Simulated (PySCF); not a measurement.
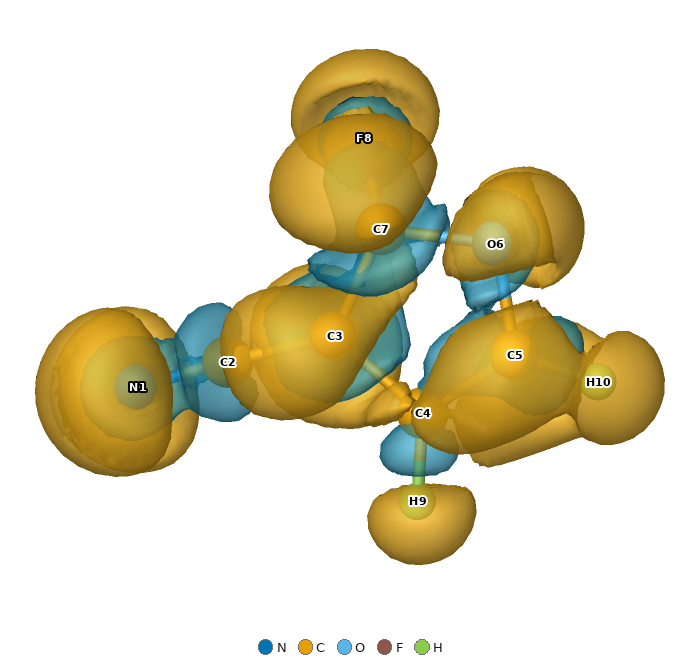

*C$_{5}$H$_{2}$FNO, charge −1, doublet, SMILES `[N-]=[C]c1ccoc1F`. Fukui function f⁻ = ρ(N) − ρ(N−1) at fixed geometry, surfaces at ±0.01 e/Å³ (yellow positive, teal negative).*

Method: PBE0/6-31+G*; geometry: GFN2-xTB; program: PySCF. The highest occupied Kohn–Sham orbital has positive energy, a self-interaction fault of such functionals for anions. No frequency check shows the geometry to be a minimum. GFN2-xTB doesn't know the spin state, so this open-shell geometry is rough.

Geometry (Å), atoms numbered from 1:

```
N1      -3.0095   -0.0947    0.0333
C2      -1.8431   -0.1600    0.0463
C3      -0.4797   -0.2762    0.0311
C4       0.2596   -1.4778   -0.1596
C5       1.5759   -1.1762   -0.0761
O6       1.7915    0.1485    0.1819
C7       0.5140    0.7273    0.3696
F8       0.4754    1.9882   -0.2705
H9      -0.1580   -2.4478   -0.3684
H10      2.4532   -1.7944   -0.1534
```

On which atoms does the density change most on removal of an electron?

Answer. f⁻ (Hirshfeld-condensed) is largest on N1 (0.18), C7 (0.15) and C3 (0.12); the vertical detachment energy is 1.28 eV (to the singlet neutral species, which needn't be its lowest state). Condensed values hint at sites of electrophilic attack but needn't mark the atom that reacts. Shares this close don't rank the sites. Orbital relaxation makes it negative in places (0.19 e in all).

Timing: the PySCF run behind this (10 atoms in its input) took 1.8 min (wall time) on one thread of Intel Xeon at 2.5 GHz (Skylake/Cascade Lake). The host was shared, so the time is rough.
